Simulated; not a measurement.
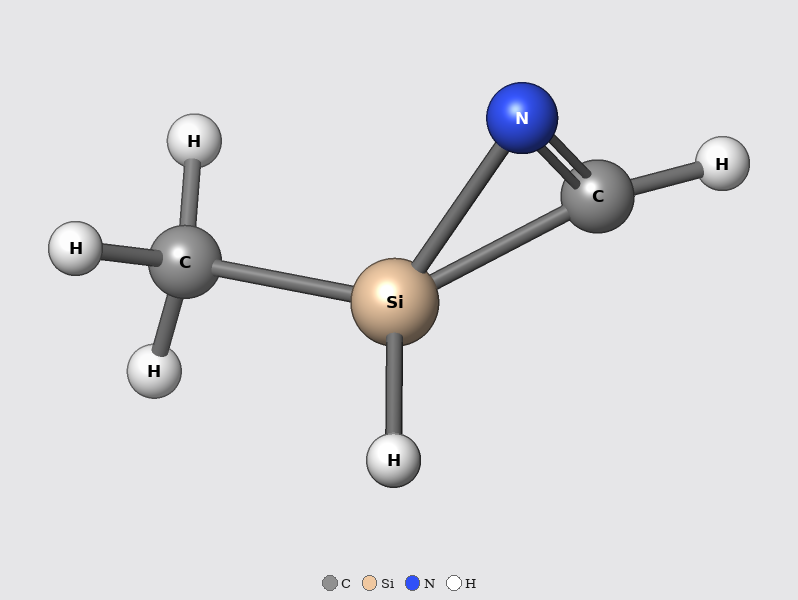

Ball-and-stick drawing of a structure. Double and triple bonds are drawn as two and three sticks.

The geometry was computed by an optimisation with PBE0-D4/def2-TZVP.

> Count the atoms of each element.

C₂H₅NSi, 9 atoms: 2 carbon, 5 hydrogen, 1 nitrogen and 1 silicon.

> What is its SMILES?

C[Si@H]1C=N1

> Count the bonded pairs by element.

4 C–H, 2 C–Si, 1 C–N, 1 N–Si, 1 Si–H.

> Does it have rings?

Independent rings (smallest set): 1 of 3 members.

The parts below concern this one geometry. Atoms keep their numbers from picture to picture.

## Geometry

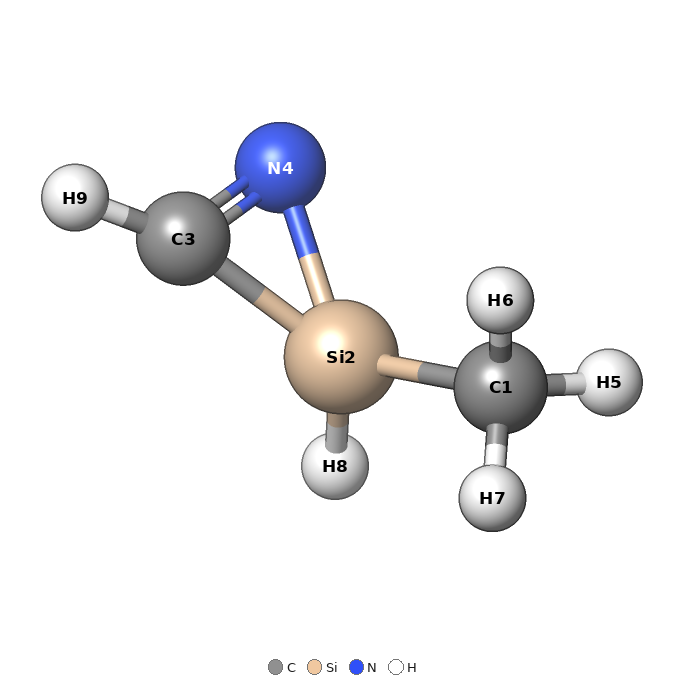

Numbered structure.

Estimate the angles Si2–C1–H5, Si2–C1–H6, Si2–C1–H7, C1–Si2–C3, C1–Si2–N4, C1–Si2–H8, C3–Si2–N4, C3–Si2–H8, N4–Si2–H8, Si2–C3–N4, Si2–C3–H9, N4–C3–H9, Si2–N4–C3.

```
    angle  degrees
Si2–C1–H5    110.6
Si2–C1–H6    110.2
Si2–C1–H7    111.0
C1–Si2–C3    123.9
C1–Si2–N4    119.4
C1–Si2–H8    114.5
C3–Si2–N4     41.9
C3–Si2–H8    120.1
N4–Si2–H8    116.4
Si2–C3–N4     69.7
Si2–C3–H9    162.0
 N4–C3–H9    128.4
Si2–N4–C3     68.4
```

## Dipole moment

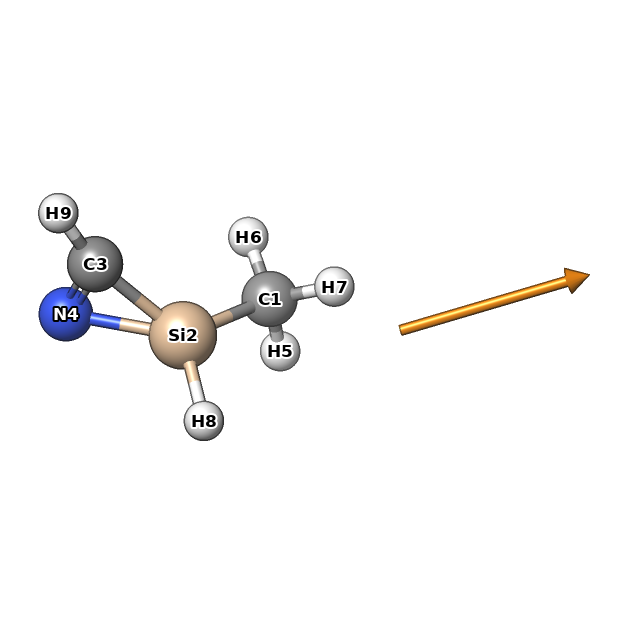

The arrow beside the molecule shows the direction of the dipole moment, from the negative to the positive end (its length means nothing). Level of theory: RKS PBE0-D4/def2-TZVP.

> Estimate the dipole moment.

2.32 D; it points from the side of N4 to the side of H7 (the outermost atoms at the two ends).

## Charges

The questions are on Mulliken charges. Properties computed with RKS ωB97M-V/def2-TZVPP.

Give the Mulliken charges atom by atom.

| atom | value (e) |
| --- | --- |
| C1 | −0.42 |
| Si2 | 0.32 |
| C3 | −0.07 |
| N4 | −0.29 |
| H5 | 0.12 |
| H6 | 0.13 |
| H7 | 0.12 |
| H8 | −0.04 |
| H9 | 0.13 |

## Vibrations

Harmonic vibrations computed with RKS PBE0-D4/def2-TZVP at a stationary point of the same level.

> How many vibrational modes are there, and where do they lie?

21 modes: 111, 230, 246, 585, 637, 716, 733, 779, 842, 854, 919, 1184, 1278, 1443, 1446, 1591, 2255, 3053, 3098, 3132, 3151 cm⁻¹.

Mulliken values depend strongly on the basis set and can even reverse the polarity of a bond.

Wall time of the runs with 9 atoms in the input: wB97M-V/def2-TZVPP single point, 9 s; PBE0-D4/def2-TZVP relaxation, 22 s; PBE0-D4/def2-TZVP vibrational analysis, 94 s. They ran on 2 threads of Intel Xeon at 2.6 GHz. Launch command: `dft run in.yaml --threads 2 --pin off --events-out ev --progress --plain --max-ram 4352MiB`. The times give a sense of scale, and aren't a controlled comparison. The hosts were shared, and the program was a development build.
